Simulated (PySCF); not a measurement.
**FeCl₃: structure of the doublet**

Aim: relax FeCl₃ as a doublet from a T-shaped start, check by its vibrations whether the end is a minimum, and collect its spectrum and constants.

Computed with PySCF 2.14.0. Level: B3LYP, basis Fe def2-SVP, Cl def2-SVP, no relativity, density fitting.

## Step 1: Where the work starts

4 atoms, charge 0, spin multiplicity 2.

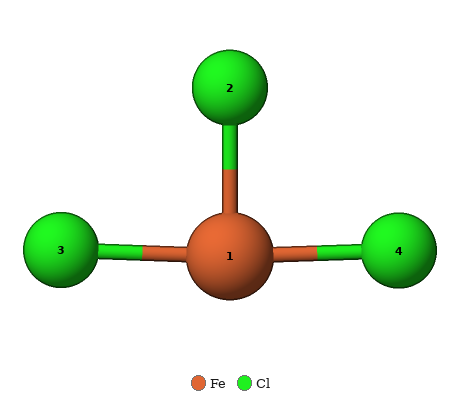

Start geometry, drawn with iron orange, chlorine green; atoms are numbered from 1 in the order of the file.

```xyz
4
charge 0 multiplicity 2
Fe    0.0000    0.0000   -0.5000
Cl    0.0000    0.0000    1.6500
Cl    2.1487    0.0000   -0.4250
Cl   -2.1487    0.0000   -0.4250
```

## Step 2: Relaxation: T-shaped start, doublet

The steps below are one call of a driver around PySCF. For each, scf.py gives the equivalent set-up of the SCF; relaxations use the driver's own optimiser. Before each start the driver seeks the lowest SCF state from one or more starting densities and follows internal instabilities, so scf.py alone need not reach the same state.

The program finds C2v symmetry in the start, which this walk keeps. The walk stops when the largest gradient is under 0.0003 Eh/bohr and the energy has settled too.

File scf.py:

```python
from pyscf import gto, scf, dft
mol = gto.M(atom='''
Fe     0.000000     0.000000    -0.500047
Cl     0.000000     0.000000     1.649953
Cl     2.148700    -0.000000    -0.425047
Cl    -2.148700     0.000000    -0.425047''',
    basis={'Fe': 'def2-SVP', 'Cl': 'def2-SVP'},
    charge=0, spin=1)
mf = dft.UKS(mol, xc='B3LYP')
mf.grids.atom_grid = (50, 194)
aux = {'Fe': 'def2-universal-JKFIT', 'Cl': 'def2-universal-JKFIT'}
mf = mf.density_fit(auxbasis=aux)
mf.kernel()
```

The optimiser's trace:

| step | energy (Eh) | change (kJ/mol) | largest symmetric gradient (Eh/bohr) |
| --- | --- | --- | --- |
| 0 | -2643.823463 | 0.00 | 0.03098 |
| 1 | -2643.832558 | -23.88 | 0.02468 |
| 2 | -2643.844397 | -54.96 | 0.00832 |
| 3 | -2643.849343 | -67.95 | 0.01151 |
| 4 | -2643.850949 | -72.17 | 0.00739 |
| 5 | -2643.851686 | -74.10 | 0.00167 |
| 6 | -2643.851723 | -74.20 | 0.00064 |
| 7 | -2643.851726 | -74.20 | 0.00034 |
| 8 | -2643.851726 | -74.21 | 0.00004 |

The walk ran for 19 s (4 threads, shared host).

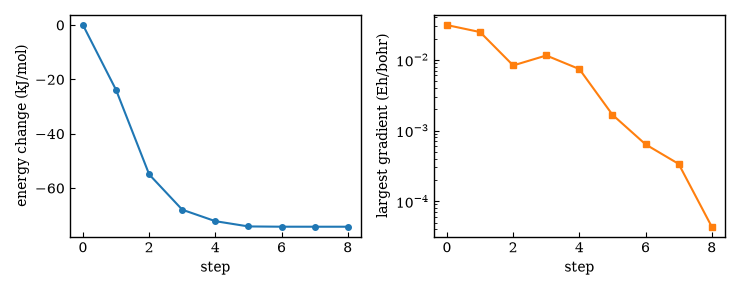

How energy and gradient fall.

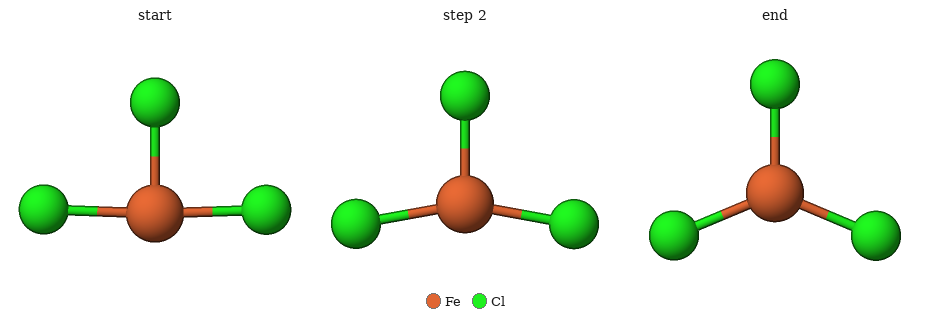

The geometry along the walk, at one scale.

End point (C2v, 8 steps, 74.2 kJ/mol gained): Fe–Cl 2.110 Å, Fe–Cl 2.117 Å (×2); Cl–Fe–Cl 112.9° (×2), Cl–Fe–Cl 134.2°.

## Step 3: Frequencies

On the finer grid the gradient is checked again; gradients at displacements of ±0.01 bohr then give force constants and infrared intensities.

scf.py: that of step 2 with these lines changed.

```diff
@@ -3,4 +3,4 @@
-Fe     0.000000     0.000000    -0.500047
-Cl     0.000000     0.000000     1.649953
-Cl     2.148700    -0.000000    -0.425047
-Cl    -2.148700     0.000000    -0.425047''',
+Fe     0.000000     0.000000    -0.100776
+Cl    -0.000000     0.000000     2.008827
+Cl     1.950339    -0.000000    -0.923815
+Cl    -1.950339     0.000000    -0.923815''',
@@ -10 +10 @@
-mf.grids.atom_grid = (50, 194)
+mf.grids.atom_grid = (75, 302)
```

The driver hands on the density of the step before, so the log starts near convergence.

SCF at the final geometry:

```text
init E= -2643.85167478567
[... the frontier-level lines of each cycle are left out ...]
cycle= 1 E= -2643.85167478578  delta_E= -1.1e-10  |g|= 2.23e-05  |ddm|= 4.74e-05
cycle= 2 E= -2643.85167478276  delta_E= 3.02e-09  |g|= 9.07e-05  |ddm|= 8.97e-05
cycle= 3 E= -2643.85167478615  delta_E= -3.39e-09  |g|= 2.02e-05  |ddm|= 6.7e-05
cycle= 4 E= -2643.85167478644  delta_E= -2.88e-10  |g|= 6.27e-06  |ddm|= 2.24e-05
cycle= 5 E= -2643.85167478677  delta_E= -3.35e-10  |g|= 6.2e-06  |ddm|= 3.96e-05
cycle= 6 E= -2643.85167478848  delta_E= -1.71e-09  |g|= 5.53e-06  |ddm|= 0.000229
cycle= 7 E= -2643.8516747902  delta_E= -1.72e-09  |g|= 5.02e-06  |ddm|= 0.000258
cycle= 8 E= -2643.85167479464  delta_E= -4.44e-09  |g|= 2.57e-06  |ddm|= 0.00113
cycle= 9 E= -2643.85167479496  delta_E= -3.21e-10  |g|= 1.36e-06  |ddm|= 0.000296
cycle= 10 E= -2643.851674795  delta_E= -4.09e-11  |g|= 5.88e-07  |ddm|= 9.51e-05
Extra cycle  E= -2643.85167479501  delta_E= -5.46e-12  |g|= 5.69e-07  |ddm|= 2.63e-06
converged SCF energy = -2643.85167479501  <S^2> = 2.2570599  2S+1 = 3.1667396
```

The whole step took 36 s.

Geometry: C2v; Fe–Cl 2.110 Å, Fe–Cl 2.117 Å (×2); Cl–Fe–Cl 112.9° (×2), Cl–Fe–Cl 134.2°.

Modes, for the most abundant isotopes:

```json
{"symmetry": "b1", "ω (cm⁻¹)": "54", "IR (km/mol)": "13.4", "μ (u)": "46.22", "type": "bend"}
{"symmetry": "b2", "ω (cm⁻¹)": "77", "IR (km/mol)": "0.0", "μ (u)": "36.60", "type": "bend"}
{"symmetry": "a1", "ω (cm⁻¹)": "103", "IR (km/mol)": "1.4", "μ (u)": "37.63", "type": "bend"}
{"symmetry": "a1", "ω (cm⁻¹)": "351", "IR (km/mol)": "0.0", "μ (u)": "34.97", "type": "stretch"}
{"symmetry": "a1", "ω (cm⁻¹)": "455", "IR (km/mol)": "67.4", "μ (u)": "42.31", "type": "stretch"}
{"symmetry": "b2", "ω (cm⁻¹)": "487", "IR (km/mol)": "108", "μ (u)": "43.68", "type": "stretch"}
```

All wavenumbers are real: a minimum.

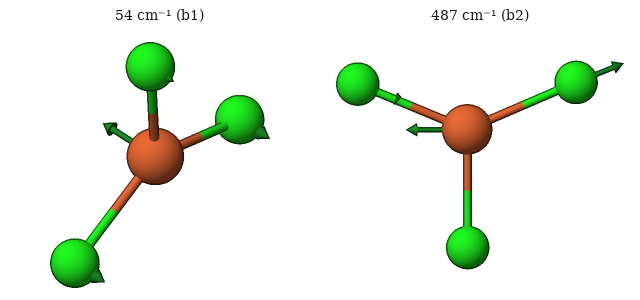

Displacements of 2 of the modes, as arrows (one member where a mode is degenerate).

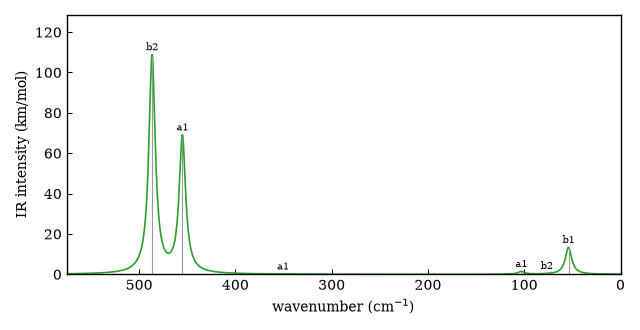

The harmonic infrared spectrum (widths in cm⁻¹). Lines are broadened to a width of 8 cm⁻¹ (Lorentzian).

Properties at this point:

* Dipole moment: 0.41 D
* Highest occupied level: -8.33 eV
* Lowest empty level: -5.20 eV
* Rotational constants: 0.08372, 0.06337, 0.03607 cm⁻¹
* Zero-point energy: 9.1 kJ/mol
* Principal polarisabilities: 26.2, 68.6, 82.3 bohr³
* Atomisation energy without zero-point energy: 829 kJ/mol
* Principal traceless quadrupole moments about the centre of mass: -3.76, -0.70, 4.46 D Å
* Entropy at 298.15 K and 1 bar (electronic part: spin only): 353.0 J/(mol K)
* Heat capacity Cp at 298.15 K: 75.5 J/(mol K)
* Enthalpy at 298.15 K above 0 K: 18.29 kJ/mol
* Rotational symmetry number: 2
* Spin squared ⟨S²⟩: 2.257

Populations by atom (charges in e):

```json
{"atom": "Fe1", "Mulliken": "0.54", "Löwdin": "0.11", "polar tensor": "1.33", "spin (Mulliken)": "0.87", "Mayer order to Fe1": "–"}
{"atom": "Cl2", "Mulliken": "-0.16", "Löwdin": "-0.02", "polar tensor": "-0.40", "spin (Mulliken)": "0.11", "Mayer order to Fe1": "1.27"}
{"atom": "Cl3,4", "Mulliken": "-0.19", "Löwdin": "-0.04", "polar tensor": "-0.47", "spin (Mulliken)": "0.01", "Mayer order to Fe1": "1.26"}
```

Outer orbital energies (eV). α occupied: -10.18, -9.91, -9.72, -9.55, -9.40, -8.95, -8.73, -8.33; empty: -5.20, -5.14, -0.27, 1.26. β occupied: -10.72, -9.94, -9.80, -9.64, -9.42, -8.77, -8.75, -8.63; empty: -4.84, -4.81, -4.39, -0.13.

Mulliken populations on Fe1: s 6.52, p 12.67, d 6.27, f 0.00.

## Step 4: Results

| quantity | value |
| --- | --- |
| minimum | broken-symmetry (Ms = 1/2), C2v |
| geometry | Fe–Cl 2.110 Å, Fe–Cl 2.117 Å (×2); Cl–Fe–Cl 112.9° (×2), Cl–Fe–Cl 134.2° |
| wavenumbers (cm⁻¹) | 54 (b1), 77 (b2), 103 (a1), 351 (a1), 455 (a1), 487 (b2) |
| dipole moment | 0.41 D |
| highest occupied, lowest empty level (either spin) | -8.33, -5.20 eV |
| polar-tensor charge of Fe1 | +1.33 e |
| zero-point energy | 9.1 kJ/mol |
| entropy at 298.15 K | 353.0 J/(mol K) |
| atomisation energy (no zero-point energy) | 829 kJ/mol |
| ⟨S²⟩ | 2.257 |

What this shows: The T-shaped start keeps its C2v symmetry and ends in a minimum. The determinant is spin-contaminated (⟨S²⟩ = 2.26 against 0.75), so it is no pure spin state. The strongest infrared band lies at 487 cm⁻¹ (b2, stretch). Only this shape and spin were tried, so other structures or states may lie lower. The determinant is spin-contaminated (⟨S²⟩ = 2.26, pure value 0.75). Modes under about 90 cm⁻¹ are uncertain by tens of cm⁻¹. Open d and f shells are described by one determinant, and the ground state may have another occupation or spin.

The search up to here took 1.8 min.
